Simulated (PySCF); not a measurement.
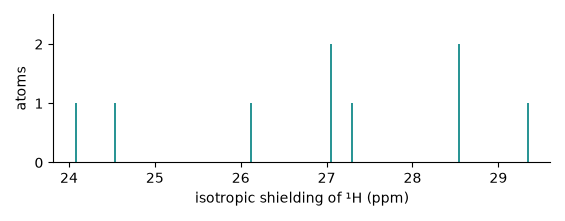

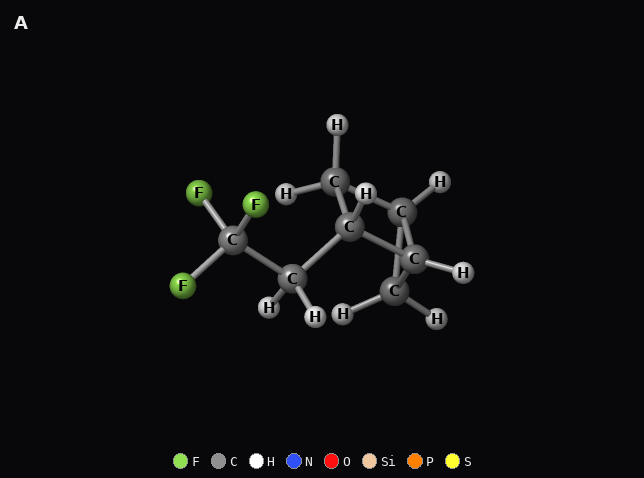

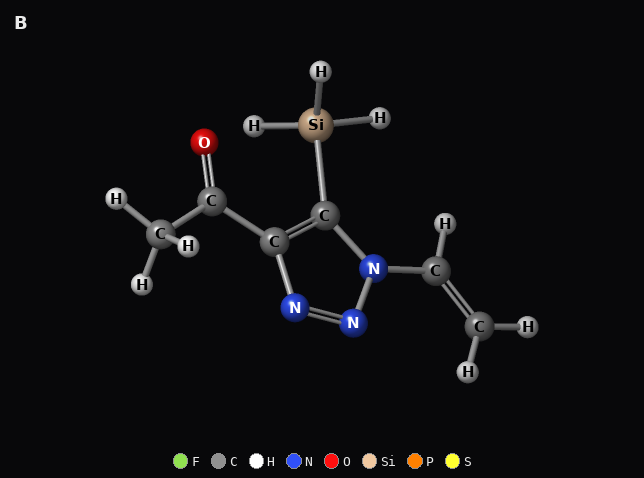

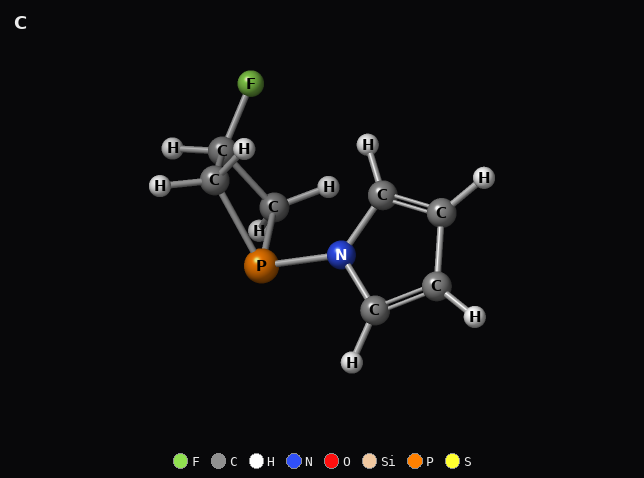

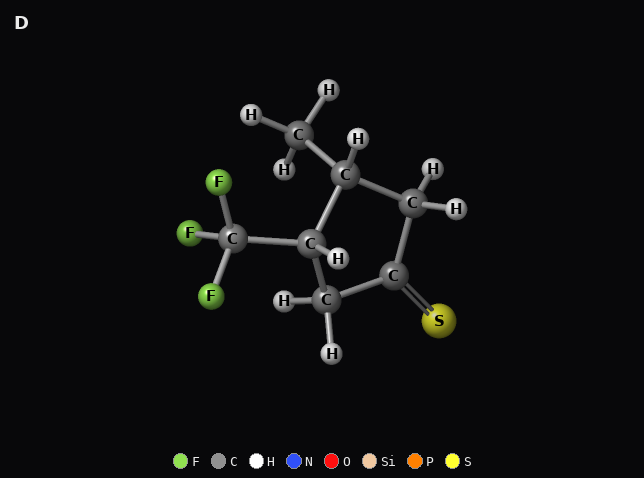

The sticks are computed shieldings of one of the molecules, for one fixed geometry (GFN2-xTB) with near-equal lines merged to their mean. Low shielding means a high chemical shift. Method: GIAO PBE0/pcSseg-1 NMR shielding, non-relativistic, gas phase (PySCF 2.14.0).

### Match the spectrum to a structure.

B, `C=Cn1nnc(C(C)=O)c1[SiH3]`. Its 9 H atoms give lines at 24.08, 24.54, 26.12, 27.05 (2 atoms), 27.29, 28.54 (2 atoms), 29.34 ppm.

The geometry is semi-empirical. Around P, Si such bond lengths and angles can be off by a tenth of an ångström or more and by several degrees, and values that hang on the shape move with them.

Run times: 4 timed runs behind this (PBE0/pcSseg-1 NMR shielding; inputs of 19 to 20 atoms) took 39 to 57 s of wall time each, on one thread (processor not recorded).
